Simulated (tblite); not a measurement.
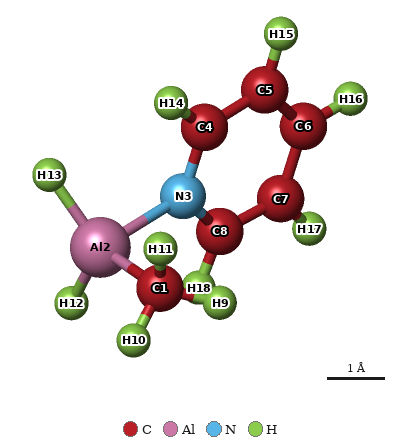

Fig. 1: The starting structure (ball-and-stick view, seen at a tilt; atoms are numbered from 1 in the order of the input). Sticks mark near contacts. Bond lengths as drawn: Al–C 2.01 Å, Al–H 1.57 Å, Al–N 2.00 Å, C–C 1.38 to 1.39 Å, C–H 1.08 to 1.10 Å and C–N 1.32 Å.

## Run report: C6H10AlN, molecular dynamics (part 1 of 3)

- system: C6H10AlN, SMILES [CH3][AlH2-][n+]1ccccc1
- method: GFN2-xTB Langevin dynamics, gas phase (tblite 0.8.0)

Input file
```
{"job": {"kind": "md", "xc": "GFN2-xTB", "basis": "xTB", "temperature": 300, "steps": 2000, "every": 50}, "charge": 0, "multiplicity": 1}
C      2.756548     0.584090    -0.345948
Al     1.795403    -1.084276     0.220942
N     -0.106544    -0.465831     0.123314
C     -0.592059     0.224956     1.141792
C     -1.859979     0.775673     1.121472
C     -2.642538     0.589759    -0.010131
C     -2.122557    -0.132009    -1.074941
C     -0.841514    -0.642187    -0.962214
H      2.224237     1.250934    -1.036177
H      3.695466     0.325846    -0.850936
H      3.048387     1.206960     0.509424
H      1.693110    -2.297879    -0.769928
H      1.796249    -1.469093     1.746909
H      0.079974     0.316584     1.985051
H     -2.229012     1.333776     1.967290
H     -3.639586     1.000889    -0.060712
H     -2.700038    -0.297186    -1.970667
H     -0.364305    -1.214690    -1.746197
```

The first line tells a small driver script what to run in tblite; the rest is the geometry in Å.

Launch command:
```bash
OMP_NUM_THREADS=1 python <driver script> task.json out
```

The program's output
```
t/fs     T/K      E/eV
    0.0   254.5   -596.90263
   25.0   162.1   -596.58449
   50.0   221.2   -596.49417
   75.0   185.0   -596.50267
  100.0   262.1   -596.58599
  125.0   242.2   -596.45116
  150.0   246.7   -596.50307
  175.0   228.2   -596.47320
  200.0   181.5   -596.35219
  225.0   201.1   -596.16547
  250.0   318.3   -596.28218
  275.0   252.4   -596.08826
  300.0   356.2   -596.22317
  325.0   440.8   -596.29459
  350.0   324.7   -596.07851
  375.0   388.7   -596.38394
  400.0   318.4   -596.33448
  425.0   343.9   -596.44498
  450.0   281.2   -596.48548
  475.0   280.8   -596.33574
  500.0   274.7   -596.17768
  525.0   341.1   -596.25430
  550.0   338.5   -596.24426
  575.0   305.9   -596.03220
  600.0   259.1   -596.01332
  625.0   318.6   -596.27648
  650.0   381.3   -596.16313
  675.0   321.8   -595.90372
  700.0   389.6   -595.98860
  725.0   320.4   -595.92859
  750.0   384.3   -596.20036
  775.0   264.4   -596.11585
  800.0   261.7   -596.26564
  825.0   281.6   -596.22945
  850.0   369.2   -596.35857
  875.0   288.8   -596.11300
  900.0   275.5   -596.38995
  925.0   234.9   -596.26468
  950.0   241.9   -596.47113
  975.0   246.1   -596.44712
 1000.0   193.7   -596.38153
```

Trajectory as extended XYZ (Å, eV, eV/Å), 41 frames, from step=0 to step=40
```
18
Properties=species:S:1:pos:R:3:forces:R:3 step=0 time_fs=0.0 energy=-596.90263 temperature=254.5
C     2.7565    0.5841   -0.3459    0.0015  -0.0017   0.0006
Al    1.7954   -1.0843    0.2209    0.0002  -0.0032   0.0079
N    -0.1065   -0.4658    0.1233    0.0001  -0.0013  -0.0003
C    -0.5921    0.2250    1.1418    0.0004   0.0003  -0.0012
C    -1.8600    0.7757    1.1215   -0.0002   0.0011  -0.0008
C    -2.6425    0.5898   -0.0101    0.0000  -0.0018   0.0002
C    -2.1226   -0.1320   -1.0749   -0.0009  -0.0010   0.0006
C    -0.8415   -0.6422   -0.9622    0.0023   0.0032  -0.0033
H     2.2242    1.2509   -1.0362   -0.0020   0.0027  -0.0001
H     3.6955    0.3258   -0.8509    0.0047  -0.0007  -0.0058
H     3.0484    1.2070    0.5094    0.0003   0.0004   0.0027
H     1.6931   -2.2979   -0.7699   -0.0036  -0.0001  -0.0020
H     1.7962   -1.4691    1.7469    0.0033   0.0008  -0.0003
H     0.0800    0.3166    1.9851   -0.0029   0.0041   0.0011
H    -2.2290    1.3338    1.9673   -0.0009  -0.0019  -0.0006
H    -3.6396    1.0009   -0.0607   -0.0009  -0.0030   0.0003
H    -2.7000   -0.2972   -1.9707   -0.0011   0.0054   0.0005
H    -0.3643   -1.2147   -1.7462   -0.0001  -0.0034   0.0005
18
Properties=species:S:1:pos:R:3:forces:R:3 step=1 time_fs=25.0 energy=-596.58449 temperature=162.1
C     2.7706    0.5268   -0.2677    0.3957   0.2735  -1.2254
Al    1.7618   -1.0915    0.2061    0.0760  -0.4632   0.0779
N    -0.1151   -0.4220    0.0921    1.0767  -0.2205   0.5466
C    -0.5837    0.2424    1.1219   -0.5039   0.0183  -0.0399
C    -1.8925    0.6930    1.0962   -0.5926   1.2805   1.4115
C    -2.6598    0.5874   -0.0329   -0.8290  -0.5509  -1.9290
C    -2.1114   -0.1502   -1.1207   -0.3906   0.5795   1.4772
C    -0.8455   -0.6565   -0.9727   -0.5254   0.3324   0.3037
H     2.6842    1.1678   -1.1796   -0.3584  -0.2687   0.5854
H     3.8113    0.1757   -0.3722   -0.0125   0.0366   0.4157
H     2.7143    1.1727    0.6000    0.2655   0.4134   0.2565
H     1.6381   -2.2943   -0.7700   -0.0967  -0.1193  -0.1171
H     1.9574   -1.5498    1.7158   -0.2082   0.1702  -0.1006
H     0.0966    0.3862    1.9533   -0.1057  -0.0852  -0.0458
H    -2.3299    1.2069    1.9736    0.4404  -0.3144  -0.5072
H    -3.6974    1.0209   -0.1767    1.4092  -0.5797   0.5520
H    -2.6850   -0.3985   -1.9702   -0.4552   0.0654  -0.7337
H    -0.3638   -1.2807   -1.6679    0.4145  -0.5680  -0.9280
18
Properties=species:S:1:pos:R:3:forces:R:3 step=2 time_fs=50.0 energy=-596.49417 temperature=221.2
C     2.7962    0.5511   -0.0100    0.4638  -0.7840  -1.8889
Al    1.7735   -1.1923    0.2101   -0.2815   0.6290   0.6092
N    -0.1321   -0.4376    0.0619    0.4209  -0.3596   0.5559
C    -0.6844    0.1605    1.0887   -0.8185   0.8436  -0.0861
C    -1.9567    0.7349    1.0536    0.2859  -0.8653  -0.9254
C    -2.7258    0.5182   -0.0760    2.4054  -1.3570  -1.2166
C    -2.1284   -0.1742   -1.1774   -1.1794   0.6140   0.5951
C    -0.8458   -0.6213   -1.0222    0.7924   0.0409  -1.5822
H     2.8369    0.8402   -1.1131   -0.5662   0.0149   0.8664
H     3.8637    0.5754    0.1820    0.3475  -0.3108   0.5439
H     2.3780    1.3549    0.5538   -0.4356   0.6915   0.2400
H     1.6437   -2.3870   -0.7922    0.0832   0.0607  -0.0643
H     1.4658   -1.5132    1.7375    0.2106  -0.2435  -0.1080
H    -0.1128    0.2952    1.9671    0.8022  -0.1216   0.5821
H    -2.3339    1.3066    1.8602   -0.2002   0.2469   0.6104
H    -3.6914    0.8527   -0.1506   -1.9828   0.7895  -0.1649
H    -2.6327   -0.3411   -2.1425    0.0745   0.1760   0.8125
H    -0.2710   -1.0157   -1.8838   -0.4221  -0.0653   0.6208
18
Properties=species:S:1:pos:R:3:forces:R:3 step=3 time_fs=75.0 energy=-596.50267 temperature=185.0
C     2.7893    0.5089    0.2049    0.4159  -0.6361   0.2788
Al    1.7686   -1.1950    0.2906    0.3730   0.1091  -1.1151
N    -0.1768   -0.5165    0.0475    0.0486   0.0222  -1.1323
C    -0.6837    0.1422    1.0472   -1.1406   1.0379   1.3662
C    -1.9596    0.7394    1.0091    0.0864  -0.8895  -0.5070
C    -2.7114    0.5191   -0.1490   -1.0473   0.9730   0.5732
C    -2.1819   -0.1581   -1.2309    0.3974   0.7408   0.1047
C    -0.8790   -0.5677   -1.0941    0.8937  -1.6211  -0.2351
H     3.1886    0.6552   -0.7914   -0.0335  -0.0222  -0.4779
H     3.6799    0.4791    0.8286    0.3750  -0.3364   0.2703
H     2.3482    1.4200    0.5028   -0.8386   1.3145   0.2005
H     2.1805   -2.0452   -0.9736   -0.3206   0.0159  -0.0981
H     1.5110   -2.1305    1.4249   -0.3002  -0.3049   0.9121
H    -0.1019    0.2239    1.9690    0.0923  -0.1686  -0.3436
H    -2.3917    1.2416    1.8712    0.2746  -0.0662  -0.3142
H    -3.7385    0.9264   -0.2460    0.7246  -0.2902   0.2818
H    -2.7201   -0.1946   -2.1651    0.0797  -0.3077   0.0704
H    -0.3852   -1.1711   -1.8664   -0.0803   0.4295   0.1653
18
Properties=species:S:1:pos:R:3:forces:R:3 step=4 time_fs=100.0 energy=-596.58599 temperature=262.1
C     2.7346    0.5128    0.4397    0.3257  -0.7573  -0.4798
Al    1.7515   -1.2298    0.2663   -0.8267   0.2537   0.3729
N    -0.1670   -0.5703   -0.0040    0.6951  -0.4306  -1.1019
C    -0.6055    0.1511    0.9757   -0.6004   0.5789   1.4806
C    -1.8812    0.6874    0.9867   -0.4895   0.6677   0.1286
C    -2.6588    0.5473   -0.1612   -1.1173   1.0429   0.9953
C    -2.1292   -0.1201   -1.2215   -0.6597  -0.5411  -1.3464
C    -0.9014   -0.7027   -1.1078    0.7195   0.0622   1.1412
H     3.3577    0.2908   -0.4596   -0.1160   0.5019  -0.0361
H     3.4805    0.4979    1.2238    0.2294  -0.0475   0.5319
H     2.3806    1.5377    0.3965   -0.1500   0.0793  -0.2618
H     1.9403   -2.0671   -1.0794    0.0231   0.1013   0.2612
H     1.2774   -1.9829    1.6011    0.2946  -0.0626  -0.2668
H     0.0443    0.2707    1.8455    0.0026  -0.1672  -0.3224
H    -2.2346    1.2618    1.8485    0.1107  -0.3210  -0.3770
H    -3.6874    0.9664   -0.2746    0.9978  -0.2846   0.4334
H    -2.7377   -0.2222   -2.1150    0.2963  -0.0880  -0.0148
H    -0.4139   -1.3168   -1.8026    0.2649  -0.5879  -1.1380
18
Properties=species:S:1:pos:R:3:forces:R:3 step=5 time_fs=125.0 energy=-596.45116 temperature=242.2
C     2.7454    0.4243    0.5616   -1.2470   0.6898   0.7789
Al    1.6526   -1.2867    0.3073    0.9036  -0.1631   0.2725
N    -0.1604   -0.6256   -0.0383    0.9464  -0.2874   0.8177
C    -0.5591    0.0785    0.9967   -1.3255   0.4486  -0.2901
C    -1.8226    0.6711    0.9756    0.2313  -0.5429  -1.0545
C    -2.5875    0.5674   -0.2066    2.5998  -0.9102   1.1838
C    -2.0555   -0.1601   -1.2613   -1.0826  -0.1070  -0.5214
C    -0.8674   -0.8343   -1.1274    0.7330   0.6341   0.4338
H     3.6530    0.7401    0.0642    0.0868  -0.1436  -0.3624
H     3.0017    0.4704    1.6409    0.0461  -0.2578  -0.1351
H     2.0200    1.3040    0.4890    0.6534  -0.5700  -0.2303
H     1.7614   -2.1459   -0.9940   -0.0120  -0.0770  -0.0792
H     1.3702   -2.1516    1.6589   -0.0267   0.3342  -0.3192
H     0.1567    0.1498    1.7976    0.0105  -0.0038   0.2337
H    -2.2459    1.1903    1.7932   -0.0441   0.4029   0.7004
H    -3.5040    1.0390   -0.1939   -1.6445   0.7237  -0.4479
H    -2.6414   -0.2384   -2.1554   -0.0940  -0.0968  -0.3798
H    -0.2467   -1.4308   -1.7825   -0.7347  -0.0738  -0.6009
18
Properties=species:S:1:pos:R:3:forces:R:3 step=6 time_fs=150.0 energy=-596.50307 temperature=246.7
C     2.6381    0.3614    0.6895    0.2809   1.3512   0.0425
Al    1.6981   -1.3376    0.3393   -0.6269  -0.3031   0.9070
N    -0.1721   -0.7572   -0.0310    0.4915   0.6684   1.1752
C    -0.5702   -0.0068    0.9816   -1.4325   0.4604  -0.8248
C    -1.7791    0.7118    0.9095    0.9405  -0.1833   1.4585
C    -2.5302    0.6111   -0.2287   -0.7050  -0.4040  -0.4111
C    -2.0979   -0.2345   -1.2682   -0.9325   1.0098  -0.1054
C    -0.8927   -0.8442   -1.1224    1.1371  -1.5341  -0.5167
H     3.6767    0.2365    0.3545    0.0581   0.1354  -0.1929
H     2.7623    0.3974    1.7952   -0.2202   0.0520  -0.2785
H     2.3340    1.4228    0.3740    0.3031  -1.2745   0.3190
H     1.9313   -2.3727   -0.7543    0.1148  -0.1416  -0.4500
H     1.2195   -2.0140    1.7332    0.2198   0.0136  -0.1848
H     0.0387   -0.0300    1.8439    0.5851   0.0128   0.6415
H    -2.1550    1.2856    1.7882    0.5105  -0.4498  -0.8594
H    -3.4928    1.1190   -0.1666    0.1903  -0.2101  -0.7202
H    -2.6451   -0.3703   -2.1913   -0.1661   0.1106   0.1958
H    -0.4004   -1.5864   -1.7809   -0.7484   0.6864  -0.1956
18
Properties=species:S:1:pos:R:3:forces:R:3 step=7 time_fs=175.0 energy=-596.47320 temperature=228.2
C     2.6122    0.3156    0.7269    0.0337   0.1196   0.1153
Al    1.6503   -1.4485    0.4598    0.2553   0.6311  -1.0156
N    -0.1916   -0.8213   -0.1424   -0.5274   0.5745   2.2002
C    -0.6120   -0.1231    0.9458   -0.3881   0.1859  -1.2831
C    -1.7803    0.6772    0.8992    1.8615  -0.8550  -0.5968
C    -2.4640    0.6543   -0.2950   -1.0394   0.2504  -0.5310
C    -2.1341   -0.2357   -1.3230   -0.8721   0.6526   0.1559
C    -0.9715   -0.9244   -1.2075    1.6077  -0.7649  -0.1840
H     3.6326   -0.0820    0.6189    0.1554   0.1688  -0.0811
H     2.5853    0.6431    1.7920   -0.0400   0.0130  -0.4384
H     2.5812    1.2362    0.0940   -0.0760  -0.6189   0.4235
H     1.9068   -2.2682   -0.8952   -0.0379   0.0080   0.3659
H     1.5467   -2.1973    1.7916   -0.2505  -0.2851   0.2935
H     0.0746   -0.1159    1.7949   -0.2000  -0.1408  -0.2640
H    -1.9987    1.4067    1.6481   -0.1418  -0.0637   0.3892
H    -3.2802    1.3695   -0.4310    0.0986  -0.4161  -0.0243
H    -2.7372   -0.3820   -2.2067   -0.0750   0.3333   0.0652
H    -0.5302   -1.5265   -2.0163   -0.3638   0.2073   0.4096
18
Properties=species:S:1:pos:R:3:forces:R:3 step=8 time_fs=200.0 energy=-596.35219 temperature=181.5
C     2.6821    0.2174    0.7441   -0.3535   0.0160   0.0330
Al    1.5748   -1.4603    0.5759    0.0447  -1.1796  -0.6865
N    -0.2293   -0.9424   -0.1481   -0.9354   1.6824   1.2594
C    -0.5685   -0.1182    0.8940   -1.0666  -0.2839  -1.6925
C    -1.6990    0.7148    0.8061    0.5707  -1.4753   0.3667
C    -2.4947    0.6448   -0.3198   -0.4411   0.7571  -0.0931
C    -2.1127   -0.1419   -1.3853   -0.6342   0.1024   0.2467
C    -1.0206   -0.9341   -1.2282    2.1124  -0.6672   0.1501
H     3.7641    0.0150    0.7730   -0.2684   0.1650  -0.0088
H     2.4400    0.9306    1.5617    0.2602  -0.2099  -0.3699
H     2.4771    0.7408   -0.2139    0.2483   0.0545   0.3159
H     1.9463   -2.4646   -0.7276   -0.1037   0.5569   0.6799
H     0.7853   -2.1983    1.7638    0.4265   0.0421   0.0200
H    -0.0297   -0.1621    1.8355    0.2810  -0.1841  -0.4225
H    -2.0709    1.1803    1.6966    0.1613   0.5152   0.0982
H    -3.3889    1.2549   -0.3583   -0.0020  -0.0830  -0.0988
H    -2.6719   -0.2694   -2.2853   -0.4066   0.2824  -0.2543
H    -0.7010   -1.5476   -2.0720    0.1064  -0.0912   0.4563
18
Properties=species:S:1:pos:R:3:forces:R:3 step=9 time_fs=225.0 energy=-596.16547 temperature=201.1
C     2.6790    0.1323    0.7371   -0.5138  -1.4833   0.3054
Al    1.4619   -1.5231    0.6420    0.6540  -0.4167   0.0473
N    -0.2558   -0.8998   -0.1664   -0.7383   1.2492   1.4167
C    -0.6313   -0.0640    0.8703   -0.7505  -0.5019  -2.3265
C    -1.8005    0.7038    0.8187    1.3006   0.7730   0.3231
C    -2.5163    0.7130   -0.3710   -0.1946  -0.0474   0.3420
C    -2.0981   -0.1271   -1.3807   -0.4959   0.4650  -2.5683
C    -0.9809   -0.9256   -1.3002    0.3058   0.3888   2.9005
H     3.6772   -0.2893    0.9097    0.0265   0.1474  -0.1016
H     2.5002    0.8216    1.5541    0.0477   0.4768  -0.0693
H     2.6963    0.6098   -0.2289    0.1510   0.5999  -0.1981
H     1.8322   -2.5603   -0.5433   -0.1703   0.1974   0.3724
H     0.9711   -2.1363    2.0988    0.0501   0.2253  -0.5929
H     0.0366    0.0895    1.6917    0.4166  -0.4984   0.1916
H    -1.9118    1.5099    1.5873   -0.3535  -1.1269  -0.6087
H    -3.3864    1.3503   -0.4520    0.0846  -0.0516  -0.2455
H    -2.4532   -0.0603   -2.4493   -0.4256   0.0155   1.4125
H    -0.7580   -1.6485   -2.0328    0.6058  -0.4120  -0.6008
18
Properties=species:S:1:pos:R:3:forces:R:3 step=10 time_fs=250.0 energy=-596.28218 temperature=318.3
C     2.7276   -0.0068    0.6906   -0.3922  -0.8099   0.4427
Al    1.4864   -1.5624    0.5915   -0.6445   0.5887   1.1574
N    -0.2344   -0.7864   -0.0935   -0.1366   0.4818   1.8372
C    -0.6882   -0.0335    0.9503    0.0849  -0.5695  -2.2281
C    -1.8005    0.7422    0.7635   -0.0659  -0.3018  -0.5372
C    -2.4825    0.7443   -0.4499    0.5791  -0.9454   0.1102
C    -2.0677   -0.1480   -1.4450   -0.7258   1.0693   1.2081
C    -0.9582   -0.8779   -1.2007    1.7101  -0.9139   0.7324
H     3.6306   -0.5502    0.9576    0.5904  -0.1284  -0.1309
H     2.5290    0.5558    1.6160   -0.0085   0.4963  -0.5619
H     2.9427    0.5633   -0.2039    0.0823   0.5848   0.2046
H     1.5903   -2.7354   -0.2665    0.2614  -1.0837  -1.0908
H     0.8728   -2.0400    1.9983    0.1557   0.1231  -0.0455
H    -0.2231   -0.0240    1.9137    0.6689  -0.3979  -0.0589
H    -2.1415    1.2681    1.6067   -0.5599   0.8336   0.6175
H    -3.3511    1.3344   -0.4961   -0.8468   0.5495  -0.4664
H    -2.5715   -0.3971   -2.3248   -0.9573   0.3169  -1.0733
H    -0.6193   -1.6412   -1.8868    0.2047   0.1065  -0.1172
18
Properties=species:S:1:pos:R:3:forces:R:3 step=11 time_fs=275.0 energy=-596.08826 temperature=252.4
C     2.9266   -0.1509    0.6985   -0.3567  -1.0010   0.3556
Al    1.4937   -1.6527    0.5828    1.1274   0.7595  -1.2483
N    -0.2700   -0.8256    0.0566    1.2001   0.3082   1.1759
C    -0.7604    0.0190    0.9533    2.2315  -1.0129   1.8644
C    -1.7896    0.8579    0.7886   -1.8046   0.1885  -0.3309
C    -2.4379    0.7205   -0.4472   -1.5278   1.6856   0.2466
C    -1.9435   -0.1643   -1.3749   -0.4213   0.4867  -1.3154
C    -0.8129   -0.8915   -1.1184    1.4293  -0.1851  -1.4466
H     3.9514   -0.4581    0.9517   -0.1264  -0.2705  -0.3036
H     2.6250    0.3563    1.6336   -0.1188   0.4641  -0.4859
H     3.0169    0.5130   -0.1588   -0.0931   0.4438   0.2252
H     1.4359   -2.7166   -0.5864    0.0171   0.0016   0.1487
H     1.0958   -1.9420    1.9635   -0.5171  -0.5608   1.3112
H    -0.1887    0.0839    1.9064   -0.2115  -0.4457  -0.6501
H    -2.1345    1.4249    1.6609    0.0748   0.1480  -0.8826
H    -3.2944    1.4394   -0.6589    1.0024  -1.2314   0.0287
H    -2.2744   -0.2576   -2.3977   -0.6648   0.3159   0.0695
H    -0.1497   -1.3143   -1.9460   -1.2405  -0.0943   1.2375
18
Properties=species:S:1:pos:R:3:forces:R:3 step=12 time_fs=300.0 energy=-596.22317 temperature=356.2
C     2.9035   -0.2838    0.6482    1.1539  -0.6824  -0.5576
Al    1.5926   -1.7403    0.6213   -0.3508  -0.5100  -2.1888
N    -0.2587   -0.8678    0.2003    0.4273   0.4398   0.0704
C    -0.7356    0.0496    1.0302    0.7834  -0.3970   1.2747
C    -1.7708    0.8548    0.7076   -1.1458   1.3460  -0.2865
C    -2.4099    0.7619   -0.5562    0.8128  -0.3494   1.6355
C    -1.8707   -0.1163   -1.4398    0.6855  -1.3438  -1.7280
C    -0.7573   -0.8680   -1.0128   -0.7889  -0.0767  -0.0834
H     3.8804   -0.8459    0.7226   -0.6071   0.1653   0.1159
H     2.8409    0.2458    1.5905    0.1064   0.7240  -0.0061
H     3.1029    0.3359   -0.2406   -0.3518   0.3579   0.5397
H     1.5442   -2.8277   -0.6472    0.0052   0.5927   0.3799
H     1.3328   -2.4787    1.8382   -0.4154  -0.5860   1.5848
H    -0.3215    0.0853    2.0538    0.0274  -0.1466  -0.6702
H    -2.0588    1.6123    1.4466   -0.2393  -0.3916  -0.4477
H    -3.3399    1.2220   -0.6809   -0.9063   0.8808  -0.4494
H    -2.2372   -0.3269   -2.5023    0.3412   0.5343   1.6979
H    -0.3500   -1.6451   -1.5975    0.4624  -0.5574  -0.8811
```

The tblite run behind this (18 atoms in its input) took 52 s on one thread of AMD EPYC, with a peak memory of 0.18 GiB. The host was shared with other jobs.
